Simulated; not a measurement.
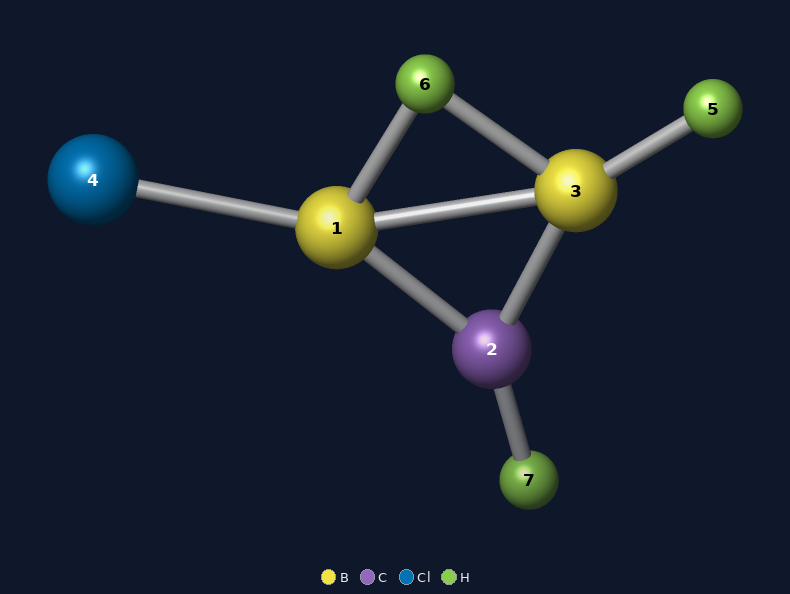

The atoms are numbered. The computed structure is the end point of a PBE-D4/def2-SVP optimisation. No frequency run is at hand to confirm it as a minimum.

What is the dihedral angle Cl4–B1–B3–C2?

Answer. 180° in size, that is anti.

Time and hardware: the calculation behind this (7 atoms in its input) took 12 s of wall time on 2 threads of Intel Xeon Platinum 8488C. The host was shared, so the time is rough. The program was a development build.
